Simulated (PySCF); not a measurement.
# C₂H₈OSi: geometry relaxation

C₂H₈OSi (dimethylsilanol), SMILES C[SiH](C)O, computed with PBE0/pcSseg-1 tight geometry optimisation and Hessian, gas phase (PySCF 2.14.0).

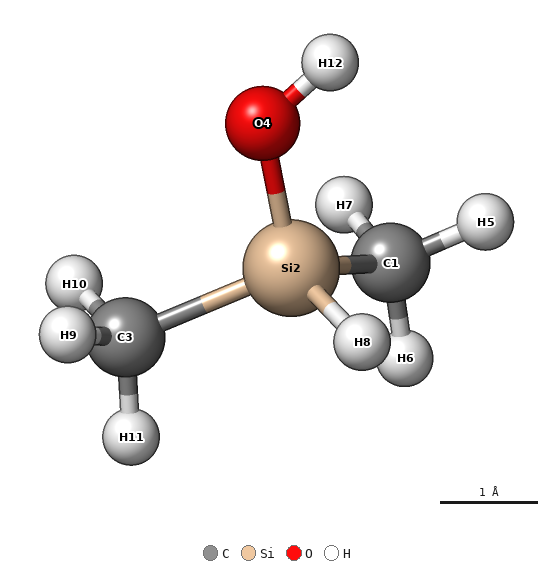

*The starting structure (ball-and-stick view, seen at a tilt; atoms are numbered from 1 in the order of the input).*

Bond lengths as drawn: C–H 1.08 to 1.09 Å, C–Si 1.89 to 1.90 Å, H–O 0.95 Å, H–Si 1.47 Å and O–Si 1.63 Å.

**The input**
```
{"job": {"xc": "PBE0", "basis": "pcSseg-1", "grid": 1, "temperatures": [700, 1000], "conv": 1e-11, "kind": "geom"}, "charge": 0, "multiplicity": 1}
C     -1.496727    -0.577160    -0.217042
Si     0.116877     0.413735    -0.397151
C      1.570760    -0.471887     0.430452
O      0.026096     1.842094     0.389975
H     -2.334502    -0.062915    -0.680862
H     -1.417533    -1.552028    -0.686392
H     -1.750935    -0.737750     0.827471
H      0.369950     0.659133    -1.825268
H      2.471834     0.130152     0.374417
H      1.372111    -0.667507     1.480036
H      1.776425    -1.422516    -0.050978
H     -0.699562     2.443905     0.251234
```

The first line tells a small driver script what to run in PySCF; the rest is the geometry in Å.

Run on 1 CPU thread, shared host.

Command:
```bash
OMP_NUM_THREADS=1 python <driver script> task.json out
```

**The program's output**
```
step   0  E = -12121.8966394 eV  max force = 1.33613
step   1  E = -12121.9557033 eV  max force = 0.54319
step   2  E = -12121.9526519 eV  max force = 0.29472
step   3  E = -12121.9569098 eV  max force = 0.50594
step   4  E = -12121.9618621 eV  max force = 0.33148
step   5  E = -12121.9637962 eV  max force = 0.06126
step   6  E = -12121.9646586 eV  max force = 0.09115
step   7  E = -12121.9648159 eV  max force = 0.06333
step   8  E = -12121.9650236 eV  max force = 0.05938
step   9  E = -12121.9651909 eV  max force = 0.02156
step  10  E = -12121.9652168 eV  max force = 0.04183
step  11  E = -12121.9652513 eV  max force = 0.02038
step  12  E = -12121.9652647 eV  max force = 0.00233
step  13  E = -12121.9652657 eV  max force = 0.00109
step  14  E = -12121.9652657 eV  max force = 0.00109
step  15  E = -12121.9652658 eV  max force = 0.00058
harmonic wavenumbers (cm-1): 116.9 160.8 186.0 222.8 247.3 279.2 614.1 645.7 698.2 721.5 762.2 818.4 835.1 866.5 926.8 952.8 1285.9 1291.5 1442.7 1445.5 1451.1 1457.5 2204.2 3042.4 3050.8 3129.2 3135.4 3140.1 3145.6 3896.6
```

**Trajectory as extended XYZ (Å, eV, eV/Å), 16 frames, from step=0 to step=15**
```
12
Properties=species:S:1:pos:R:3:forces:R:3 step=0 energy=-12121.89664
C    -1.4967   -0.5772   -0.2170    0.6638   0.4677  -0.0676
Si    0.1169    0.4137   -0.3972   -0.0310  -1.3361   0.4169
C     1.5708   -0.4719    0.4305   -0.6333   0.2970  -0.4931
O     0.0261    1.8421    0.3900    0.2192   0.7389   0.6727
H    -2.3345   -0.0629   -0.6809   -0.2639   0.1731  -0.1748
H    -1.4175   -1.5520   -0.6864    0.0515  -0.3711  -0.2128
H    -1.7509   -0.7378    0.8275   -0.0182  -0.0216   0.3447
H     0.3700    0.6591   -1.8253    0.0970  -0.0429  -0.4576
H     2.4718    0.1302    0.3744    0.2950   0.2341  -0.0457
H     1.3721   -0.6675    1.4800   -0.1455  -0.0206   0.3248
H     1.7764   -1.4225   -0.0510    0.0913  -0.3542  -0.1793
H    -0.6996    2.4439    0.2512   -0.3260   0.2357  -0.1281
12
Properties=species:S:1:pos:R:3:forces:R:3 step=1 energy=-12121.95570
C    -1.4750   -0.5736   -0.2120   -0.0043  -0.0535   0.0695
Si    0.1129    0.4159   -0.3425   -0.0180  -0.1057  -0.1683
C     1.5582   -0.4796    0.4230   -0.0029   0.0584   0.1150
O    -0.0204    1.8774    0.4603   -0.4823   0.4189  -0.2307
H    -2.3313   -0.0412   -0.6478    0.0461  -0.0042   0.0141
H    -1.3912   -1.5340   -0.7413    0.0208   0.0775   0.0268
H    -1.7218   -0.7947    0.8361    0.0127   0.0222  -0.0641
H     0.3907    0.6397   -1.7998   -0.0311   0.0541   0.0586
H     2.4818    0.1063    0.3317   -0.0570  -0.0134  -0.0069
H     1.3847   -0.6563    1.4925    0.0169  -0.0054  -0.0323
H     1.7325   -1.4524   -0.0546   -0.0442   0.0453  -0.0084
H    -0.7163    2.4898    0.1503    0.5432  -0.4941   0.2266
12
Properties=species:S:1:pos:R:3:forces:R:3 step=2 energy=-12121.95265
C    -1.4647   -0.5472   -0.2096   -0.2041  -0.0604   0.0092
Si    0.1297    0.4081   -0.3796    0.0037   0.2947  -0.1151
C     1.5545   -0.4815    0.4109    0.1404  -0.0665   0.1189
O     0.0273    1.8956    0.3961   -0.1079  -0.1661  -0.0591
H    -2.3020   -0.0485   -0.7211    0.0839  -0.0479   0.0571
H    -1.3710   -1.5495   -0.6530   -0.0004   0.0795   0.0346
H    -1.7463   -0.6740    0.8454    0.0239  -0.0087  -0.0715
H     0.3969    0.6118   -1.8450   -0.0169  -0.0137   0.1322
H     2.4713    0.1206    0.3581   -0.0536  -0.0427   0.0014
H     1.3494   -0.6804    1.4724    0.0224   0.0211  -0.0851
H     1.7575   -1.4443   -0.0790   -0.0288   0.0851   0.0142
H    -0.7979    2.3865    0.3003    0.1373  -0.0746  -0.0369
12
Properties=species:S:1:pos:R:3:forces:R:3 step=3 energy=-12121.95691
C    -1.4729   -0.5649   -0.2133    0.0006  -0.0271  -0.0097
Si    0.1204    0.4021   -0.3823    0.0048   0.0608   0.0935
C     1.5505   -0.4714    0.4274    0.0063  -0.0341  -0.0474
O     0.0194    1.8723    0.4074    0.4894  -0.3921   0.1426
H    -2.3289   -0.0239   -0.6365    0.0039  -0.0120   0.0010
H    -1.4043   -1.5250   -0.7422   -0.0083   0.0236   0.0125
H    -1.6992   -0.7792    0.8388    0.0008   0.0094  -0.0165
H     0.3890    0.6186   -1.8375    0.0011  -0.0097  -0.0068
H     2.4645    0.1290    0.3581    0.0067   0.0031  -0.0043
H     1.3482   -0.6471    1.4905   -0.0084   0.0042  -0.0048
H     1.7490   -1.4407   -0.0452    0.0089  -0.0048   0.0024
H    -0.7309    2.4275    0.2305   -0.5059   0.3789  -0.1625
12
Properties=species:S:1:pos:R:3:forces:R:3 step=4 energy=-12121.96186
C    -1.4762   -0.5724   -0.2097    0.1664   0.0873  -0.0282
Si    0.1149    0.4103   -0.3620   -0.0051  -0.2366   0.0991
C     1.5553   -0.4766    0.4243   -0.1122   0.0584  -0.0998
O    -0.0009    1.8607    0.4485   -0.2280   0.3315  -0.0022
H    -2.3243   -0.0487   -0.6606   -0.0807   0.0540  -0.0435
H    -1.3886   -1.5385   -0.7156    0.0062  -0.1001  -0.0538
H    -1.7237   -0.7658    0.8379   -0.0146  -0.0140   0.1018
H     0.3806    0.6526   -1.8088    0.0122   0.0099  -0.1004
H     2.4695    0.1195    0.3497    0.0509   0.0379  -0.0077
H     1.3652   -0.6638    1.4852   -0.0171  -0.0168   0.0747
H     1.7412   -1.4388   -0.0631    0.0203  -0.0680  -0.0209
H    -0.7082    2.4589    0.1702    0.2016  -0.1434   0.0811
12
Properties=species:S:1:pos:R:3:forces:R:3 step=5 energy=-12121.96380
C    -1.4701   -0.5698   -0.2130    0.0045  -0.0061   0.0134
Si    0.1177    0.4106   -0.3618   -0.0075  -0.0214  -0.0211
C     1.5522   -0.4763    0.4257    0.0146   0.0139   0.0075
O     0.0005    1.8742    0.4361    0.0613  -0.0585   0.0564
H    -2.3242   -0.0360   -0.6479   -0.0023  -0.0005  -0.0007
H    -1.3887   -1.5298   -0.7392    0.0019   0.0089   0.0038
H    -1.7096   -0.7835    0.8360   -0.0008   0.0027  -0.0073
H     0.3867    0.6419   -1.8154   -0.0011   0.0021  -0.0056
H     2.4748    0.1089    0.3328   -0.0162  -0.0123   0.0027
H     1.3682   -0.6406    1.4945    0.0058  -0.0025  -0.0140
H     1.7253   -1.4529   -0.0431   -0.0045   0.0150   0.0043
H    -0.7278    2.4505    0.1912   -0.0557   0.0587  -0.0395
12
Properties=species:S:1:pos:R:3:forces:R:3 step=6 energy=-12121.96466
C    -1.4710   -0.5742   -0.2098   -0.0283  -0.0019  -0.0014
Si    0.1131    0.4095   -0.3586    0.0036   0.0326  -0.0165
C     1.5500   -0.4764    0.4231    0.0098  -0.0128   0.0099
O    -0.0009    1.8695    0.4494   -0.0911   0.0480  -0.0325
H    -2.3243   -0.0500   -0.6587    0.0093  -0.0015   0.0050
H    -1.3818   -1.5406   -0.7222    0.0031   0.0003   0.0014
H    -1.7187   -0.7740    0.8398    0.0033  -0.0019   0.0012
H     0.3771    0.6497   -1.8131   -0.0027   0.0008   0.0176
H     2.4670    0.1185    0.3471    0.0040   0.0042  -0.0024
H     1.3612   -0.6622    1.4872    0.0005   0.0015  -0.0024
H     1.7357   -1.4428   -0.0607   -0.0008   0.0002  -0.0030
H    -0.7026    2.4702    0.1724    0.0893  -0.0694   0.0230
12
Properties=species:S:1:pos:R:3:forces:R:3 step=7 energy=-12121.96482
C    -1.4719   -0.5748   -0.2104   -0.0002   0.0056  -0.0053
Si    0.1125    0.4100   -0.3580    0.0000   0.0062   0.0010
C     1.5506   -0.4768    0.4222    0.0026  -0.0018   0.0012
O    -0.0033    1.8672    0.4534   -0.0633   0.0442  -0.0171
H    -2.3233   -0.0538   -0.6653   -0.0022   0.0043   0.0008
H    -1.3793   -1.5436   -0.7170    0.0011  -0.0083  -0.0038
H    -1.7229   -0.7691    0.8392    0.0010  -0.0035   0.0095
H     0.3770    0.6541   -1.8110   -0.0019   0.0012   0.0026
H     2.4683    0.1169    0.3426   -0.0012   0.0001  -0.0012
H     1.3638   -0.6596    1.4871    0.0013  -0.0006  -0.0010
H     1.7335   -1.4445   -0.0601   -0.0002   0.0006  -0.0011
H    -0.7001    2.4711    0.1732    0.0629  -0.0481   0.0145
12
Properties=species:S:1:pos:R:3:forces:R:3 step=8 energy=-12121.96502
C    -1.4727   -0.5770   -0.2102    0.0212  -0.0060   0.0041
Si    0.1114    0.4100   -0.3569   -0.0056  -0.0289   0.0143
C     1.5502   -0.4768    0.4238   -0.0104   0.0130  -0.0099
O    -0.0076    1.8657    0.4548   -0.0487   0.0594  -0.0020
H    -2.3258   -0.0506   -0.6556   -0.0047  -0.0026   0.0016
H    -1.3821   -1.5418   -0.7260   -0.0056   0.0088   0.0033
H    -1.7170   -0.7807    0.8398    0.0005   0.0027  -0.0121
H     0.3762    0.6571   -1.8082    0.0009   0.0009  -0.0153
H     2.4672    0.1178    0.3439    0.0001  -0.0021  -0.0005
H     1.3633   -0.6594    1.4885    0.0010  -0.0022   0.0038
H     1.7333   -1.4442   -0.0586    0.0014  -0.0027  -0.0016
H    -0.6915    2.4772    0.1606    0.0499  -0.0403   0.0144
12
Properties=species:S:1:pos:R:3:forces:R:3 step=9 energy=-12121.96519
C    -1.4728   -0.5793   -0.2102    0.0150   0.0029   0.0037
Si    0.1094    0.4102   -0.3549   -0.0001  -0.0216   0.0060
C     1.5492   -0.4765    0.4237   -0.0081   0.0067  -0.0065
O    -0.0105    1.8647    0.4595   -0.0085   0.0172   0.0071
H    -2.3264   -0.0543   -0.6562   -0.0040  -0.0019   0.0008
H    -1.3807   -1.5442   -0.7252   -0.0030   0.0028  -0.0005
H    -1.7177   -0.7824    0.8396   -0.0020  -0.0010  -0.0027
H     0.3733    0.6607   -1.8062    0.0011   0.0021  -0.0087
H     2.4657    0.1190    0.3444    0.0006  -0.0013  -0.0007
H     1.3631   -0.6612    1.4883    0.0011  -0.0014   0.0021
H     1.7328   -1.4431   -0.0604    0.0009  -0.0010  -0.0006
H    -0.6808    2.4836    0.1535    0.0070  -0.0036   0.0001
12
Properties=species:S:1:pos:R:3:forces:R:3 step=10 energy=-12121.96522
C    -1.4719   -0.5827   -0.2109   -0.0013  -0.0012   0.0001
Si    0.1074    0.4109   -0.3519   -0.0002  -0.0017   0.0006
C     1.5476   -0.4760    0.4246    0.0111  -0.0009   0.0003
O    -0.0159    1.8637    0.4663   -0.0418   0.0407  -0.0222
H    -2.3280   -0.0563   -0.6510    0.0020  -0.0029   0.0022
H    -1.3795   -1.5438   -0.7331   -0.0013   0.0056   0.0026
H    -1.7146   -0.7936    0.8379    0.0005  -0.0005  -0.0042
H     0.3717    0.6675   -1.8028   -0.0011  -0.0005   0.0009
H     2.4666    0.1152    0.3372   -0.0103  -0.0074   0.0014
H     1.3662   -0.6537    1.4916    0.0019   0.0000  -0.0086
H     1.7250   -1.4465   -0.0546   -0.0012   0.0082   0.0049
H    -0.6699    2.4925    0.1425    0.0417  -0.0394   0.0220
12
Properties=species:S:1:pos:R:3:forces:R:3 step=11 energy=-12121.96525
C    -1.4718   -0.5818   -0.2096   -0.0090  -0.0068  -0.0014
Si    0.1080    0.4101   -0.3529   -0.0018   0.0129  -0.0006
C     1.5476   -0.4758    0.4253    0.0016  -0.0015   0.0019
O    -0.0151    1.8651    0.4617    0.0169  -0.0204   0.0060
H    -2.3291   -0.0528   -0.6446    0.0051  -0.0031   0.0025
H    -1.3827   -1.5408   -0.7363   -0.0010   0.0053   0.0037
H    -1.7114   -0.7971    0.8390    0.0022   0.0015  -0.0057
H     0.3725    0.6637   -1.8045   -0.0019  -0.0020   0.0031
H     2.4649    0.1182    0.3442    0.0026   0.0017  -0.0012
H     1.3629   -0.6591    1.4904   -0.0003   0.0003   0.0004
H     1.7298   -1.4435   -0.0572   -0.0003  -0.0012  -0.0017
H    -0.6708    2.4910    0.1405   -0.0140   0.0134  -0.0070
12
Properties=species:S:1:pos:R:3:forces:R:3 step=12 energy=-12121.96526
C    -1.4721   -0.5821   -0.2103    0.0007   0.0007   0.0023
Si    0.1077    0.4106   -0.3524    0.0006  -0.0022  -0.0019
C     1.5478   -0.4757    0.4249   -0.0006   0.0001  -0.0005
O    -0.0146    1.8646    0.4635   -0.0001  -0.0003   0.0011
H    -2.3284   -0.0550   -0.6488   -0.0011   0.0007   0.0000
H    -1.3810   -1.5424   -0.7338    0.0004  -0.0001  -0.0004
H    -1.7138   -0.7944    0.8383   -0.0002  -0.0006   0.0008
H     0.3714    0.6644   -1.8038    0.0000   0.0010   0.0000
H     2.4655    0.1173    0.3414    0.0003   0.0002  -0.0006
H     1.3643   -0.6571    1.4906    0.0004  -0.0001  -0.0002
H     1.7282   -1.4443   -0.0565    0.0000  -0.0003  -0.0006
H    -0.6703    2.4915    0.1429   -0.0005   0.0008   0.0000
12
Properties=species:S:1:pos:R:3:forces:R:3 step=13 energy=-12121.96527
C    -1.4720   -0.5823   -0.2103   -0.0005  -0.0003   0.0001
Si    0.1076    0.4106   -0.3524   -0.0001   0.0003   0.0006
C     1.5477   -0.4757    0.4250    0.0009  -0.0004  -0.0005
O    -0.0151    1.8644    0.4638   -0.0010   0.0008  -0.0006
H    -2.3286   -0.0548   -0.6479    0.0001  -0.0002   0.0007
H    -1.3811   -1.5420   -0.7349   -0.0002   0.0006   0.0004
H    -1.7132   -0.7957    0.8381    0.0004  -0.0001  -0.0001
H     0.3716    0.6651   -1.8037   -0.0005   0.0001   0.0001
H     2.4657    0.1168    0.3407   -0.0005  -0.0004  -0.0004
H     1.3646   -0.6561    1.4910    0.0004  -0.0001  -0.0010
H     1.7274   -1.4448   -0.0556    0.0000   0.0005  -0.0002
H    -0.6698    2.4918    0.1421    0.0011  -0.0008   0.0010
12
Properties=species:S:1:pos:R:3:forces:R:3 step=14 energy=-12121.96527
C    -1.4720   -0.5823   -0.2103   -0.0005  -0.0003   0.0001
Si    0.1076    0.4106   -0.3524   -0.0001   0.0003   0.0006
C     1.5477   -0.4757    0.4250    0.0009  -0.0004  -0.0005
O    -0.0151    1.8644    0.4638   -0.0010   0.0008  -0.0006
H    -2.3286   -0.0548   -0.6479    0.0001  -0.0002   0.0007
H    -1.3811   -1.5420   -0.7349   -0.0002   0.0006   0.0004
H    -1.7132   -0.7957    0.8381    0.0004  -0.0001  -0.0001
H     0.3716    0.6651   -1.8037   -0.0005   0.0001   0.0001
H     2.4657    0.1168    0.3407   -0.0005  -0.0004  -0.0004
H     1.3646   -0.6561    1.4910    0.0004  -0.0001  -0.0010
H     1.7274   -1.4448   -0.0556    0.0000   0.0005  -0.0002
H    -0.6698    2.4918    0.1421    0.0011  -0.0008   0.0010
12
Properties=species:S:1:pos:R:3:forces:R:3 step=15 energy=-12121.96527
C    -1.4720   -0.5824   -0.2103    0.0000   0.0000   0.0003
Si    0.1076    0.4106   -0.3524   -0.0001   0.0000   0.0000
C     1.5477   -0.4757    0.4250    0.0001   0.0000  -0.0004
O    -0.0151    1.8645    0.4638    0.0001  -0.0001   0.0002
H    -2.3287   -0.0548   -0.6477   -0.0001   0.0001   0.0005
H    -1.3811   -1.5420   -0.7351   -0.0002   0.0001   0.0001
H    -1.7132   -0.7960    0.8381    0.0002  -0.0001   0.0003
H     0.3715    0.6651   -1.8036   -0.0004   0.0002   0.0000
H     2.4657    0.1168    0.3406    0.0001   0.0000  -0.0006
H     1.3646   -0.6560    1.4910    0.0003  -0.0002  -0.0004
H     1.7274   -1.4449   -0.0555    0.0000   0.0000  -0.0006
H    -0.6695    2.4920    0.1420    0.0000   0.0000   0.0005
```

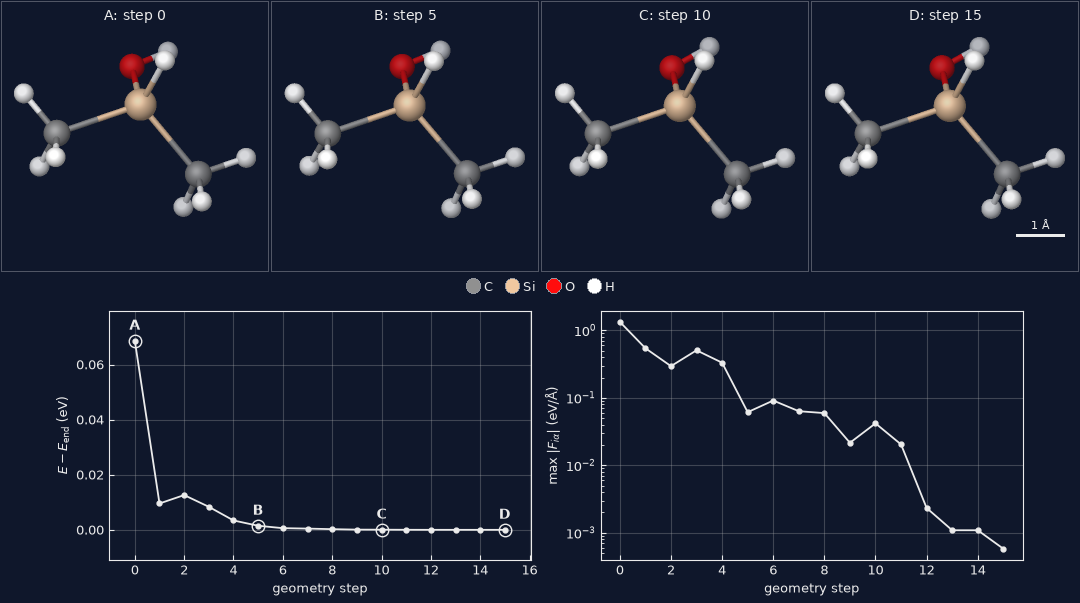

*Frames of the relaxation (ball-and-stick view, seen at a tilt) above the curves, on which the letters mark them (steps are counted from 0).*

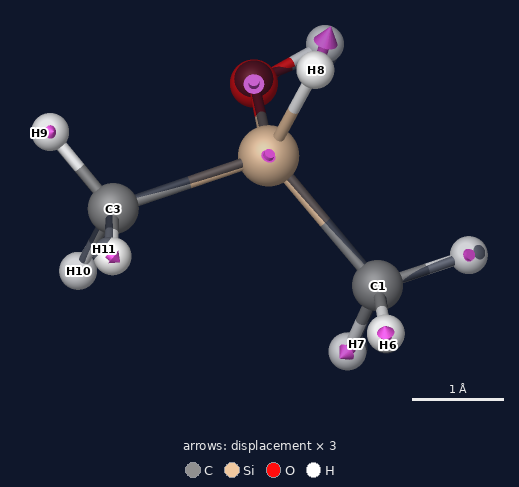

*Start (faint) and end (solid) with the displacements as pink arrows, magnified 3 times (ball-and-stick view, seen at a tilt). The two geometries are laid on each other by the best rigid fit.*

H12 moves most after the best rigid fit: 0.12 Å. Largest moves by element: H 0.12 Å, O 0.09 Å, Si 0.05 Å, C 0.03 Å. Distances before and after: Si2–O4 1.633 → 1.672 Å, Si2–C3 1.893 → 1.861 Å, C1–Si2 1.902 → 1.871 Å, Si2–H8 1.471 → 1.497 Å. Among the angles that change: Si2–O4–H12 121.6° → 117.0°. The energy falls by 0.069 eV in 15 geometry steps. The largest force component goes from 1.3 to 0.00058 eV/Å. (Atoms are counted from 1 in the order of the input.)

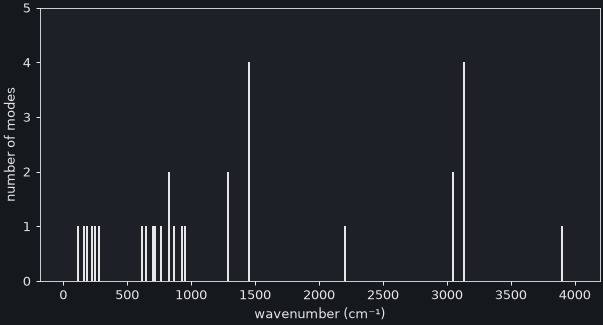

*Harmonic vibrational wavenumbers from the force constants; neighbouring modes closer than 17 cm⁻¹ are counted in one stick.*

30 modes from 117 to 3897 cm⁻¹, none imaginary.

**Key numbers**

| quantity | value |
| --- | --- |
| outcome | converged |
| wavenumbers, lowest and highest | 117 and 3897 cm⁻¹ |
| wall time | 6.7 min |
| peak memory | 0.43 GiB |

Hardware: one thread of Arm Neoverse V1. The machine was shared with other jobs.
